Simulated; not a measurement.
## Single-point calculation of Eu3LuPt8 (part 1 of 2)

System: Eu3LuPt8 (12 atoms in the cell).
Method: DFT, PBE, plane waves, PAW.

The run did not end well. Figures and captions count atoms from 1; the log counts them from 0 in places.

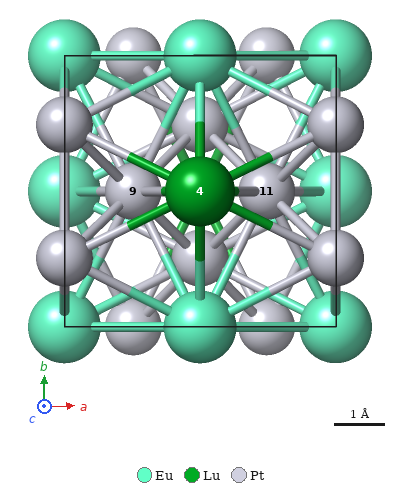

**Figure 1.** The structure as given in the input (ball-and-stick view of the cell of the calculation, along the c axis; atoms are numbered from 1 in the order of the input). An atom can appear more than once, as a periodic image. Near neighbours in the periodic cell (some may lie outside the picture): Eu has 2 Eu at 3.34 to 3.35 Å, 2 Lu at 3.37 Å and 12 Pt at 3.18 to 3.24 Å; Eu has 4 Eu at 3.34 to 3.35 Å and 12 Pt at 3.23 to 3.26 Å; Lu has 4 Eu at 3.37 Å and 12 Pt at 3.16 to 3.19 Å; Pt has 4 Eu at 3.19 to 3.26 Å, 2 Lu at 3.19 Å and 6 Pt at 2.69 to 2.79 Å; Pt has 5 Eu at 3.18 to 3.24 Å, 1 Lu at 3.16 to 3.17 Å and 6 Pt at 2.70 to 2.78 Å.

The input
```yaml
crystal:
  lattice:
    - [-6.7356e-05, -3.8758660507, 3.8764021597]
    - [-0.0003263295, 3.8749828737, 3.8755189827]
    - [-7.7408441258, 0.0002589735, 0.0003936855]
  atoms:
    - { symbol: Eu, position: [-0.0017252, 0.4993950443, 0.2538821778], spin: -6.0 }
    - { symbol: Eu, position: [0.498548378, -0.0007391576, 0.7473683424], spin: 6.0 }
    - { symbol: Eu, position: [-0.0016555207, -0.0005268211, 0.499626347], spin: -6.0 }
    - { symbol: Lu, position: [0.4984372439, 0.499038288, 0.0004037837] }
    - { symbol: Pt, position: [-0.00150934, 0.2534395275, 0.8797816214] }
    - { symbol: Pt, position: [0.4984438217, 0.745840765, 0.3702489565] }
    - { symbol: Pt, position: [-0.0015588769, 0.7448304903, 0.8801239158] }
    - { symbol: Pt, position: [0.4984272046, 0.2531979971, 0.3700976924] }
    - { symbol: Pt, position: [0.2522726386, 0.4993324944, 0.6306497827] }
    - { symbol: Pt, position: [0.7440733485, -0.0005461342, 0.1206176627] }
    - { symbol: Pt, position: [0.7445784968, 0.4993204948, 0.6306457581] }
    - { symbol: Pt, position: [0.2527267946, -0.0006444028, 0.1206110642] }
basis:
  ecutwfc: 420
  xc_grid: 2
kpoints:
  mp_grid: { grid: [4, 4, 4] }
hamiltonian:
  xc: pbe
scf:
  occupations: { method: cold, width: 0.3 }
  lower_state_search: "off"
output:
  forces: true
  eigenvalues: true
  stress: true
magnetization:
  spin_polarized: true
```

Hardware: 8 threads of Intel Xeon @ 2.50GHz (Skylake/Cascade Lake), 32 GiB of memory available, shared host.

Command:
```bash
dft run input.yaml --threads 8 --pin off --max-ram 14336MiB --backend cpu --events-out ev --progress --plain --runs-dir out
```

Log
```
Engine: dft, x86_64-unknown-linux-gnu
Pseudopotentials: kind: paw
Pseudopotential: Eu, paw, valence charge 17, recommended cutoff 420 eV (normal), Eu.paw
Pseudopotential: Lu, paw, valence charge 25, recommended cutoff 420 eV (normal), Lu.paw
Pseudopotential: Pt, paw, valence charge 18, recommended cutoff 420 eV (normal), Pt.paw
Functional definition: PBE
  parameter kappa = 0.804
  parameter beta = 0.06672455060314922
  exchange = pbe_x(kappa = kappa, mu = beta*pi^2/3)
  correlation = pbe_c(beta = beta)
Crystal: 12 atoms, lattice volume = 232.550 Å³
Basis set: ecut = 420 eV, 4501 PW (Γ), exchange–correlation on 80×80×108 points (8 copies of the dense FFT grid, shifted against one another)
Bands: 143, of which v1, the nominal top of the filled ones, is band 110 counted from 1 (109 counted from 0)
Symmetry: 1 space group operations
Space group: P1 (ITA 1), of the structure as read, at distance tolerance 6.1e-5 Å
Magnetic group: BNS 1.1 (UNI 1), of the structure as read, at distance tolerance 6.1e-5 Å
k-points: 36 of 64 (time reversal used)
Non-local potential: Eu, projectors of the file, l = 0: 3, l = 1: 2, l = 2: 2, l = 3: 3
Non-local potential: Lu, projectors of the file, l = 0: 3, l = 1: 2, l = 2: 2, l = 3: 3
Non-local potential: Pt, projectors of the file, l = 0: 3, l = 1: 2, l = 2: 2, l = 3: 1
PAW form: soft (Blöchl's): semilocal exchange-correlation on the pseudo side does not see the compensation charge
PAW one-centre angular grid: Eu, 590 points (default); XC on 64 Gauss nodes
PAW one-centre angular grid: Lu, 590 points (default); XC on 64 Gauss nodes
PAW one-centre angular grid: Pt, 590 points (default); XC on 64 Gauss nodes
Initial density: superposition of atomic densities (chi_scale 0.1, normalization cell, long waves kept (reshape's long-wave potential 0.14 eV rms))
Starting moments: Σ|m| = 18 μB on 3 of 12 sites
Initial wavefunctions: pseudopotential atomic-orbital guess
Functional: x = pbe(κ = 0.804, μ = 0.2195149727645171), c = pbe(β = 0.06672455060314922)
SCF iter   1: F=—  HF=-141243.391921 eV  |F-HF|=—  |Δ(HF+E_count)|=         —  Δρ=2.42e-1 (↑2.28e-1 ↓2.42e-1)  dr2=2.68e2  dr2_m=9.59e1  M=-7.069 μB ∫|m|=22.143 μB  β_m=1.00  ethr=3.10e-3  ⟨swp⟩=5.2  Hψ=39892  notcnv=0
preconditioner: auto → Kerker (q_TF=auto, 2.703 Å⁻¹)  [metal: Δε(μ)=0.005 eV  Ē_g=8.039 eV  σ=0.300 eV  W_gap=0.01  n_scr=90 (ndim 8)  ℏωp=29.0 eV  f_vac=0.000  D(μ)=17.22/eV (n_scr^D=204)]
spin=Collinear: Kerker preconditioning applied to the charge; magnetization (m = ρ↑ − ρ↓) channel mixes plain (no charge-response kernel on spin).
SCF iter   2: F=—  HF=-141202.878361 eV  |F-HF|=—  |Δ(HF+E_count)|=    4.05e1  S|Δr|=    0.00e0  Δρ=2.09e-1 (↑4.78e-2 ↓2.09e-1)  dr2=1.77e2  dr2_m=2.04e1  M=-3.503 μB ∫|m|=16.605 μB  β_m=0.30  ethr=3.10e-3  ⟨swp⟩=4.0  Hψ=28331  notcnv=0  defer=788
SCF iter   3: F=—  HF=-141250.765406 eV  |F-HF|=—  |Δ(HF+E_count)|=    4.79e1  S|Δr|=    0.00e0  Δρ=4.26e-1 (↑4.26e-1 ↓1.19e-1)  dr2=7.51e2  dr2_m=5.63e1  M=1.406 μB ∫|m|=13.985 μB  β_m=0.30  ethr=3.10e-3  ⟨swp⟩=4.0  Hψ=29133  notcnv=0  defer=1229
SCF iter   4: F=—  HF=-141224.001658 eV  |F-HF|=—  |Δ(HF+E_count)|=    2.68e1  S|Δr|=    0.00e0  Δρ=1.10e-1 (↑1.10e-1 ↓8.46e-2)  dr2=1.01e2  dr2_m=3.63e0  M=-3.779 μB ∫|m|=18.293 μB  β_m=1.00  ethr=3.10e-3  ⟨swp⟩=4.6  Hψ=21766  notcnv=0  defer=1561
SCF iter   5: F=—  HF=-141223.377645 eV  |F-HF|=—  |Δ(HF+E_count)|=   6.24e-1  S|Δr|=    0.00e0  Δρ=1.30e-1 (↑8.05e-2 ↓1.30e-1)  dr2=7.64e0  dr2_m=2.31e1  M=-7.449 μB ∫|m|=21.013 μB  β_m=0.30  ethr=3.10e-3  ⟨swp⟩=4.3  Hψ=19398  notcnv=0  defer=1240
SCF iter   6: F=—  HF=-141226.059688 eV  |F-HF|=—  |Δ(HF+E_count)|=    2.68e0  S|Δr|=    0.00e0  Δρ=1.02e-1 (↑6.09e-2 ↓1.02e-1)  dr2=1.06e1  dr2_m=1.29e1  M=-6.172 μB ∫|m|=20.464 μB  β_m=0.30  ethr=3.10e-3  ⟨swp⟩=2.1  Hψ=15934  notcnv=0  defer=1598
SCF iter   7: F=—  HF=-141226.898589 eV  |F-HF|=—  |Δ(HF+E_count)|=   8.39e-1  S|Δr|=    0.00e0  Δρ=1.17e-1 (↑1.17e-1 ↓7.87e-2)  dr2=3.99e1  dr2_m=1.39e1  M=-9.422 μB ∫|m|=19.549 μB  β_m=0.30  ethr=3.10e-3  ⟨swp⟩=2.9  Hψ=19196  notcnv=0  defer=1525
SCF iter   8: F=—  HF=-141229.387875 eV  |F-HF|=—  |Δ(HF+E_count)|=    2.49e0  S|Δr|=    0.00e0  Δρ=7.18e-2 (↑5.86e-2 ↓7.18e-2)  dr2=1.14e1  dr2_m=6.64e0  M=-7.316 μB ∫|m|=21.601 μB  β_m=1.00  ethr=3.10e-3  ⟨swp⟩=2.6  Hψ=18504  notcnv=0  defer=1492
SCF iter   9: F=—  HF=-141227.626067 eV  |F-HF|=—  |Δ(HF+E_count)|=    1.76e0  S|Δr|=    0.00e0  Δρ=6.56e-2 (↑3.01e-2 ↓6.56e-2)  dr2=1.43e1  dr2_m=2.75e0  M=-6.215 μB ∫|m|=20.555 μB  β_m=0.30  ethr=3.10e-3  ⟨swp⟩=2.2  Hψ=18698  notcnv=0  defer=1519
SCF iter  10: F=—  HF=-141228.975720 eV  |F-HF|=—  |Δ(HF+E_count)|=    1.35e0  S|Δr|=    0.00e0  Δρ=2.05e-1 (↑2.15e-2 ↓2.05e-1)  dr2=1.20e2  dr2_m=2.28e1  M=-3.631 μB ∫|m|=17.965 μB  β_m=0.30  ethr=3.10e-3  ⟨swp⟩=2.2  Hψ=16207  notcnv=0  defer=1515
SCF iter  11: F=—  HF=-141227.794410 eV  |F-HF|=—  |Δ(HF+E_count)|=    1.18e0  S|Δr|=    0.00e0  Δρ=6.80e-2 (↑3.72e-2 ↓6.80e-2)  dr2=7.86e0  dr2_m=4.87e0  M=-7.501 μB ∫|m|=21.839 μB  β_m=1.00  ethr=3.10e-3  ⟨swp⟩=2.2  Hψ=18172  notcnv=0  defer=1444
SCF iter  12: F=—  HF=-141227.311144 eV  |F-HF|=—  |Δ(HF+E_count)|=   4.83e-1  S|Δr|=    0.00e0  Δρ=3.56e-2 (↑1.60e-2 ↓3.56e-2)  dr2=4.39e0  dr2_m=7.76e-1  M=-7.078 μB ∫|m|=21.335 μB  β_m=0.30  ethr=3.10e-3  ⟨swp⟩=1.6  Hψ=13224  notcnv=0  defer=1469
SCF iter  13: F=—  HF=-141227.658088 eV  |F-HF|=—  |Δ(HF+E_count)|=   3.47e-1  S|Δr|=    0.00e0  Δρ=7.02e-2 (↑1.05e-2 ↓7.02e-2)  dr2=1.44e1  dr2_m=2.62e0  M=-6.163 μB ∫|m|=20.335 μB  β_m=0.30  ethr=1.99e-3  ⟨swp⟩=1.8  Hψ=9280  notcnv=0  defer=1469
SCF iter  14: F=—  HF=-141227.837353 eV  |F-HF|=—  |Δ(HF+E_count)|=   1.79e-1  S|Δr|=    0.00e0  Δρ=8.55e-2 (↑8.55e-2 ↓3.52e-2)  dr2=2.32e1  dr2_m=4.82e0  M=-8.860 μB ∫|m|=19.900 μB  β_m=0.30  ethr=1.99e-3  ⟨swp⟩=1.2  Hψ=12006  notcnv=0  defer=1479
SCF iter  15: F=—  HF=-141227.739350 eV  |F-HF|=—  |Δ(HF+E_count)|=   9.80e-2  S|Δr|=    0.00e0  Δρ=4.49e-2 (↑4.18e-2 ↓4.49e-2)  dr2=9.27e0  dr2_m=2.20e0  M=-6.149 μB ∫|m|=20.871 μB  β_m=0.30  ethr=1.99e-3  ⟨swp⟩=1.8  Hψ=9998  notcnv=0  defer=1479
SCF iter  16: F=—  HF=-141227.637437 eV  |F-HF|=—  |Δ(HF+E_count)|=   1.02e-1  S|Δr|=    0.00e0  Δρ=3.13e-2 (↑2.38e-2 ↓3.13e-2)  dr2=4.06e0  dr2_m=8.47e-1  M=-6.842 μB ∫|m|=21.047 μB  β_m=1.00  ethr=1.99e-3  ⟨swp⟩=1.6  Hψ=11005  notcnv=0  defer=1479
SCF iter  17: F=—  HF=-141227.498181 eV  |F-HF|=—  |Δ(HF+E_count)|=   1.39e-1  S|Δr|=    0.00e0  Δρ=2.96e-2 (↑8.48e-3 ↓2.96e-2)  dr2=1.98e0  dr2_m=6.51e-1  M=-7.391 μB ∫|m|=21.202 μB  β_m=0.30  ethr=1.85e-3  ⟨swp⟩=1.7  Hψ=10959  notcnv=0  defer=1479
SCF iter  18: F=—  HF=-141227.510305 eV  |F-HF|=—  |Δ(HF+E_count)|=   1.21e-2  S|Δr|=    0.00e0  Δρ=3.17e-2 (↑1.48e-2 ↓3.17e-2)  dr2=3.41e0  dr2_m=7.03e-1  M=-7.744 μB ∫|m|=21.049 μB  β_m=0.30  ethr=9.00e-4  ⟨swp⟩=1.5  Hψ=12361  notcnv=0  defer=1480
SCF iter  19: F=—  HF=-141227.621343 eV  |F-HF|=—  |Δ(HF+E_count)|=   1.11e-1  S|Δr|=    0.00e0  Δρ=4.57e-2 (↑2.30e-2 ↓4.57e-2)  dr2=7.75e0  dr2_m=1.39e0  M=-8.254 μB ∫|m|=21.162 μB  β_m=0.30  ethr=9.00e-4  ⟨swp⟩=1.2  Hψ=8976  notcnv=0  defer=1480
SCF iter  20: F=—  HF=-141227.449895 eV  |F-HF|=—  |Δ(HF+E_count)|=   1.71e-1  S|Δr|=    0.00e0  Δρ=4.23e-2 (↑4.23e-2 ↓3.83e-2)  dr2=1.05e1  dr2_m=1.55e0  M=-8.475 μB ∫|m|=20.659 μB  β_m=0.30  ethr=9.00e-4  ⟨swp⟩=1.3  Hψ=11992  notcnv=0  defer=1475
SCF iter  21: F=—  HF=-141227.426696 eV  |F-HF|=—  |Δ(HF+E_count)|=   2.32e-2  S|Δr|=    0.00e0  Δρ=5.68e-2 (↑1.69e-2 ↓5.68e-2)  dr2=8.62e0  dr2_m=2.12e0  M=-6.662 μB ∫|m|=20.620 μB  β_m=0.30  ethr=9.00e-4  ⟨swp⟩=1.5  Hψ=9347  notcnv=0  defer=1475
SCF iter  22: F=—  HF=-141227.432042 eV  |F-HF|=—  |Δ(HF+E_count)|=   5.35e-3  S|Δr|=    0.00e0  Δρ=3.87e-2 (↑2.71e-2 ↓3.87e-2)  dr2=7.14e0  dr2_m=1.07e0  M=-8.212 μB ∫|m|=20.833 μB  β_m=0.30  ethr=9.00e-4  ⟨swp⟩=1.7  Hψ=9818  notcnv=0  defer=1475
Mixer restart at iter 22: flushing history
spin-set hold released at iteration 22 (site moments' squared step at or under half its running peak, from the soft ceiling on): the magnetisation degrees of freedom join the quasi-Newton model from the next iteration; the mixer history was flushed
SCF iter  23: F=—  HF=-141232.227177 eV  |F-HF|=—  |Δ(HF+E_count)|=    4.80e0  S|Δr|=    0.00e0  Δρ=3.42e-1 (↑4.32e-2 ↓3.42e-1)  dr2=3.33e2  dr2_m=6.39e1  M=-1.543 μB ∫|m|=15.992 μB  β_m=0.06  ethr=9.00e-4  ⟨swp⟩=3.2  Hψ=17829  notcnv=0  defer=1543  recentre
SCF iter  24: F=—  HF=-141227.612097 eV  |F-HF|=—  |Δ(HF+E_count)|=    4.62e0  S|Δr|=    0.00e0  Δρ=6.78e-2 (↑4.66e-2 ↓6.78e-2)  dr2=1.97e1  dr2_m=3.65e0  M=-5.786 μB ∫|m|=20.798 μB  β_m=0.09  ethr=9.00e-4  ⟨swp⟩=2.6  Hψ=18763  notcnv=0  defer=1369
SCF iter  25: F=—  HF=-141227.535359 eV  |F-HF|=—  |Δ(HF+E_count)|=   7.67e-2  S|Δr|=    0.00e0  Δρ=4.66e-2 (↑4.66e-2 ↓3.37e-2)  dr2=7.16e0  dr2_m=2.14e0  M=-5.923 μB ∫|m|=20.938 μB  β_m=0.12  ethr=9.00e-4  ⟨swp⟩=1.3  Hψ=11986  notcnv=0  defer=1379
SCF iter  26: F=—  HF=-141227.460649 eV  |F-HF|=—  |Δ(HF+E_count)|=   7.47e-2  S|Δr|=    0.00e0  Δρ=3.51e-2 (↑3.51e-2 ↓2.38e-2)  dr2=4.39e0  dr2_m=1.12e0  M=-5.839 μB ∫|m|=20.568 μB  β_m=0.10  ethr=9.00e-4  ⟨swp⟩=1.5  Hψ=9644  notcnv=0  defer=1379
SCF iter  27: F=—  HF=-141227.686557 eV  |F-HF|=—  |Δ(HF+E_count)|=   2.26e-1  S|Δr|=    0.00e0  Δρ=1.01e-1 (↑1.01e-1 ↓4.71e-2)  dr2=3.86e1  dr2_m=6.20e0  M=-9.648 μB ∫|m|=19.952 μB  β_m=0.06  ethr=9.00e-4  ⟨swp⟩=1.8  Hψ=11656  notcnv=0  defer=1377  recentre
SCF iter  28: F=—  HF=-141227.463565 eV  |F-HF|=—  |Δ(HF+E_count)|=   2.23e-1  S|Δr|=    0.00e0  Δρ=2.00e-2 (↑2.00e-2 ↓8.88e-3)  dr2=9.25e-1  dr2_m=3.46e-1  M=-6.630 μB ∫|m|=20.867 μB  β_m=0.14  ethr=9.00e-4  ⟨swp⟩=2.0  Hψ=11331  notcnv=0  defer=1377
SCF iter  29: F=—  HF=-141227.610969 eV  |F-HF|=—  |Δ(HF+E_count)|=   1.47e-1  S|Δr|=    0.00e0  Δρ=5.75e-2 (↑5.75e-2 ↓2.69e-2)  dr2=1.25e1  dr2_m=2.05e0  M=-8.336 μB ∫|m|=20.183 μB  β_m=0.11  ethr=4.21e-4  ⟨swp⟩=1.7  Hψ=12084  notcnv=0  defer=1387  recentre
SCF iter  30: F=—  HF=-141227.561145 eV  |F-HF|=—  |Δ(HF+E_count)|=   4.98e-2  S|Δr|=    0.00e0  Δρ=3.03e-2 (↑3.03e-2 ↓1.79e-2)  dr2=3.95e0  dr2_m=6.09e-1  M=-7.795 μB ∫|m|=20.514 μB  β_m=0.17  ethr=4.21e-4  ⟨swp⟩=1.3  Hψ=9950  notcnv=0  defer=1413
SCF iter  31: F=—  HF=-141227.564690 eV  |F-HF|=—  |Δ(HF+E_count)|=   3.54e-3  S|Δr|=    0.00e0  Δρ=1.19e-2 (↑5.57e-3 ↓1.19e-2)  dr2=5.41e-1  dr2_m=9.18e-2  M=-6.961 μB ∫|m|=20.549 μB  β_m=0.19  ethr=4.21e-4  ⟨swp⟩=1.3  Hψ=9020  notcnv=0  defer=1413
SCF iter  32: F=—  HF=-141227.564848 eV  |F-HF|=—  |Δ(HF+E_count)|=   1.58e-4  S|Δr|=    0.00e0  Δρ=9.91e-3 (↑9.91e-3 ↓6.55e-3)  dr2=4.55e-1  dr2_m=7.27e-2  M=-7.135 μB ∫|m|=20.582 μB  β_m=0.15  ethr=2.46e-4  ⟨swp⟩=1.5  Hψ=9376  notcnv=0  defer=1413
SCF iter  33: F=—  HF=-141227.561470 eV  |F-HF|=—  |Δ(HF+E_count)|=   3.38e-3  S|Δr|=    0.00e0  Δρ=3.52e-3 (↑3.52e-3 ↓3.04e-3)  dr2=6.27e-2  dr2_m=1.18e-2  M=-6.771 μB ∫|m|=20.653 μB  β_m=0.19  ethr=2.07e-4  ⟨swp⟩=1.3  Hψ=8989  notcnv=0  defer=1413
SCF iter  34: F=—  HF=-141227.561717 eV  |F-HF|=—  |Δ(HF+E_count)|=   2.47e-4  S|Δr|=    0.00e0  Δρ=5.58e-3 (↑5.58e-3 ↓4.18e-3)  dr2=1.39e-1  dr2_m=2.64e-2  M=-6.707 μB ∫|m|=20.660 μB  β_m=0.14  ethr=2.85e-5  ⟨swp⟩=1.8  Hψ=11720  notcnv=0  defer=1409
SCF iter  35: F=—  HF=-141227.561527 eV  |F-HF|=—  |Δ(HF+E_count)|=   1.90e-4  S|Δr|=    0.00e0  Δρ=4.12e-3 (↑8.68e-4 ↓4.12e-3)  dr2=5.32e-2  dr2_m=9.46e-3  M=-6.858 μB ∫|m|=20.660 μB  β_m=0.09  ethr=2.85e-5  ⟨swp⟩=1.3  Hψ=8959  notcnv=0  defer=1409
SCF iter  36: F=—  HF=-141227.561266 eV  |F-HF|=—  |Δ(HF+E_count)|=   2.61e-4  S|Δr|=    0.00e0  Δρ=6.47e-4 (↑1.48e-4 ↓6.47e-4)  dr2=1.60e-3  dr2_m=2.37e-4  M=-6.871 μB ∫|m|=20.653 μB  β_m=0.45  ethr=2.42e-5  ⟨swp⟩=1.3  Hψ=9079  notcnv=0  defer=1409
SCF iter  37: F=—  HF=-141227.561497 eV  |F-HF|=—  |Δ(HF+E_count)|=   2.31e-4  S|Δr|=    0.00e0  Δρ=2.56e-3 (↑2.56e-3 ↓1.55e-3)  dr2=2.52e-2  dr2_m=4.86e-3  M=-6.944 μB ∫|m|=20.641 μB  β_m=0.45  ethr=7.26e-7  ⟨swp⟩=2.0  Hψ=13358  notcnv=0  defer=1409
SCF iter  38: F=—  HF=-141227.561545 eV  |F-HF|=—  |Δ(HF+E_count)|=   4.79e-5  S|Δr|=    0.00e0  Δρ=1.59e-3 (↑1.43e-3 ↓1.59e-3)  dr2=1.31e-2  dr2_m=2.44e-3  M=-6.928 μB ∫|m|=20.659 μB  β_m=0.14  ethr=7.26e-7  ⟨swp⟩=2.0  Hψ=12546  notcnv=0  defer=1408
SCF iter  39: F=—  HF=-141227.561615 eV  |F-HF|=—  |Δ(HF+E_count)|=   6.93e-5  S|Δr|=    0.00e0  Δρ=2.08e-3 (↑4.27e-4 ↓2.08e-3)  dr2=1.20e-2  dr2_m=2.48e-3  M=-6.838 μB ∫|m|=20.630 μB  β_m=0.24  ethr=7.26e-7  ⟨swp⟩=2.0  Hψ=11875  notcnv=0  defer=1406
SCF iter  40: F=—  HF=-141227.561687 eV  |F-HF|=—  |Δ(HF+E_count)|=   7.20e-5  S|Δr|=    0.00e0  Δρ=7.25e-4 (↑7.25e-4 ↓6.52e-4)  dr2=2.25e-3  dr2_m=5.53e-4  M=-6.851 μB ∫|m|=20.649 μB  β_m=0.17  ethr=7.26e-7  ⟨swp⟩=1.2  Hψ=8974  notcnv=0  defer=1406
SCF iter  41: F=—  HF=-141227.561768 eV  |F-HF|=—  |Δ(HF+E_count)|=   8.15e-5  S|Δr|=    0.00e0  Δρ=6.46e-4 (↑2.38e-4 ↓6.46e-4)  dr2=9.91e-4  dr2_m=2.64e-4  M=-6.870 μB ∫|m|=20.638 μB  β_m=0.18  ethr=7.26e-7  ⟨swp⟩=2.0  Hψ=9973  notcnv=0  defer=1405
SCF iter  42: F=—  HF=-141227.561965 eV  |F-HF|=—  |Δ(HF+E_count)|=   1.97e-4  S|Δr|=    0.00e0  Δρ=8.18e-4 (↑2.22e-4 ↓8.18e-4)  dr2=2.03e-3  dr2_m=3.67e-4  M=-6.874 μB ∫|m|=20.641 μB  β_m=0.19  ethr=4.50e-7  ⟨swp⟩=1.8  Hψ=10466  notcnv=0  defer=1405
SCF iter  43: F=—  HF=-141227.562192 eV  |F-HF|=—  |Δ(HF+E_count)|=   2.26e-4  S|Δr|=    0.00e0  Δρ=9.09e-4 (↑2.25e-4 ↓9.09e-4)  dr2=2.22e-3  dr2_m=5.18e-4  M=-6.874 μB ∫|m|=20.640 μB  β_m=0.29  ethr=4.50e-7  ⟨swp⟩=2.0  Hψ=10155  notcnv=0  defer=1405
SCF iter  44: F=—  HF=-141227.562301 eV  |F-HF|=—  |Δ(HF+E_count)|=   1.09e-4  S|Δr|=    0.00e0  Δρ=1.47e-3 (↑8.91e-4 ↓1.47e-3)  dr2=8.47e-3  dr2_m=1.62e-3  M=-6.913 μB ∫|m|=20.653 μB  β_m=0.22  ethr=4.50e-7  ⟨swp⟩=1.6  Hψ=10674  notcnv=0  defer=1405  recentre
SCF iter  45: F=—  HF=-141227.562311 eV  |F-HF|=—  |Δ(HF+E_count)|=   1.06e-5  S|Δr|=    0.00e0  Δρ=1.99e-3 (↑6.90e-4 ↓1.99e-3)  dr2=1.18e-2  dr2_m=2.46e-3  M=-6.892 μB ∫|m|=20.641 μB  β_m=0.16  ethr=4.50e-7  ⟨swp⟩=1.5  Hψ=9890  notcnv=0  defer=1405
SCF iter  46: F=—  HF=-141227.562299 eV  |F-HF|=—  |Δ(HF+E_count)|=   1.23e-5  S|Δr|=    0.00e0  Δρ=8.35e-4 (↑2.09e-4 ↓8.35e-4)  dr2=2.03e-3  dr2_m=4.03e-4  M=-6.880 μB ∫|m|=20.642 μB  β_m=0.25  ethr=4.50e-7  ⟨swp⟩=1.0  Hψ=8799  notcnv=0  defer=1405
SCF iter  47: F=—  HF=-141227.562340 eV  |F-HF|=—  |Δ(HF+E_count)|=   4.12e-5  S|Δr|=    0.00e0  Δρ=1.89e-4 (↑1.55e-4 ↓1.89e-4)  dr2=1.58e-4  dr2_m=3.15e-5  M=-6.881 μB ∫|m|=20.642 μB  β_m=0.29  ethr=4.50e-7  ⟨swp⟩=1.5  Hψ=8838  notcnv=0  defer=1405
SCF iter  48: F=—  HF=-141227.562442 eV  |F-HF|=—  |Δ(HF+E_count)|=   1.02e-4  S|Δr|=    0.00e0  Δρ=1.07e-3 (↑1.07e-3 ↓4.44e-4)  dr2=3.54e-3  dr2_m=7.51e-4  M=-6.850 μB ∫|m|=20.649 μB  β_m=0.14  ethr=7.18e-8  ⟨swp⟩=2.0  Hψ=13917  notcnv=0  defer=1405  recentre
```

The run behind this (12 atoms in its input) was stopped at its time limit after 4.4 min of wall time on 8 threads of Intel Xeon Platinum 8259CL (Skylake/Cascade Lake). The machine was shared, so the time is rough. The program was a development build.
